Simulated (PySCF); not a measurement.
```xyz
18

C    -0.1640    2.3393   -0.2041
C    -0.2403    1.0336   -0.2270
C    -0.7218   -0.2115    0.3847
C    -2.1695   -0.6454    0.2655
O    -2.3222   -2.0358    0.4052
C     0.1671   -0.2312   -0.8519
O     1.4668   -0.7027   -0.7949
Si    2.7217   -0.3555    0.1510
F     2.3799   -0.7343    1.6804
H    -0.6761    2.9212    0.5452
H     0.4095    2.8843   -0.9368
H    -0.2547   -0.5147    1.3154
H    -2.5761   -0.3024   -0.6987
H    -2.7638   -0.2029    1.0693
H    -1.7222   -2.4775   -0.2073
H    -0.2888   -0.5095   -1.7995
H     3.6932   -1.3054   -0.3373
H     3.0524    1.0567    0.2290
```

Geometry: GFN2-xTB.

Theory: PBE0/pcSseg-1, SCF density, gas phase, non-relativistic in PySCF 2.14.0.

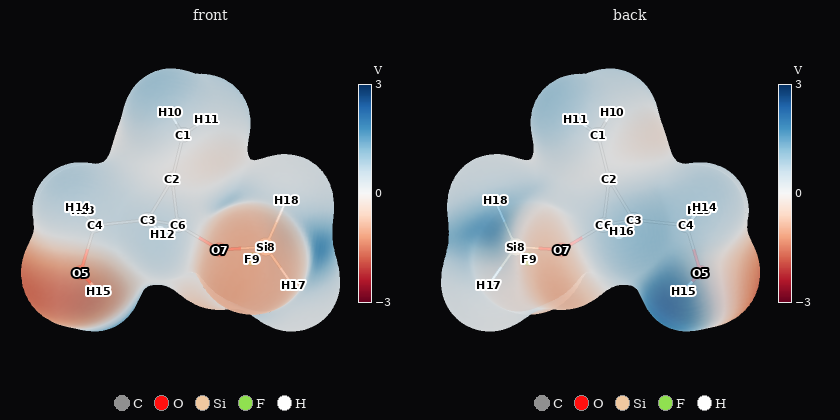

C₅H₉FO₂Si. The molecular electrostatic potential painted on the density surface at 0.002 e/bohr³, seen from the front and from behind; red is negative and blue positive.

### Which sites attract a positive test charge, and which a negative one?

A positive charge is drawn to the negative regions and a negative charge to the positive ones. The most negative region (about −1.6 V) lies over O5, the most positive (about +2.1 V) over H15. O5 is a likely acceptor of a hydrogen bond.

The PBE0/pcSseg-1 NMR shielding run behind this (18 atoms in its input) took 76 s (wall time) on one thread of Arm Neoverse N1, with a peak memory of 0.86 GiB. The host was shared with other jobs.
